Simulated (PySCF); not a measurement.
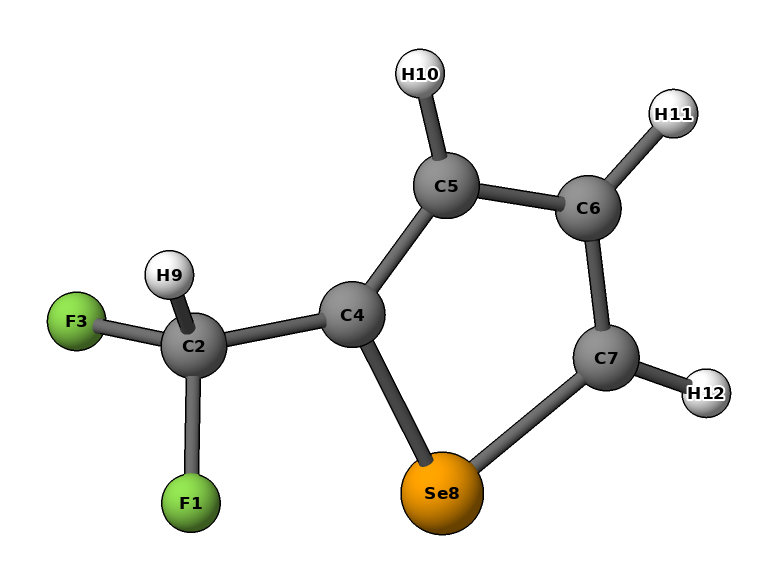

The questions are on Mulliken spin populations. State: charge +1, doublet. The computed structure is the end point of a GFN2-xTB optimisation. No frequency run is at hand to confirm it as a minimum. Properties computed with UKS B3LYP, def2-TZVP-core on Se, pcH-1 on C F H, non-relativistic (PySCF 2.14.0).

### Which atom carries the largest spin population?

C6 (0.43 e).

### Which atom has the lowest spin population?

C5 (−0.17 e); a negative value comes from spin polarisation.

Give the Mulliken spin populations atom by atom.

| atom | value (e) |
| --- | --- |
| F1 | 0.01 |
| C2 | −0.02 |
| F3 | 0.02 |
| C4 | 0.34 |
| C5 | −0.17 |
| C6 | 0.43 |
| C7 | 0.09 |
| Se8 | 0.31 |
| H9 | 0.00 |
| H10 | 0.00 |
| H11 | −0.02 |
| H12 | −0.01 |

Mulliken values depend strongly on the basis set. The geometry is semi-empirical. Around Se such bond lengths and angles can be off by a tenth of an ångström or more and by several degrees, and values that hang on the shape move with them.

Cost: the PySCF run behind this (12 atoms in its input) took 3.3 min of wall time on one thread of Arm Neoverse V1, with a peak memory of 1.3 GiB. The host was shared with other jobs, which can slow a run.
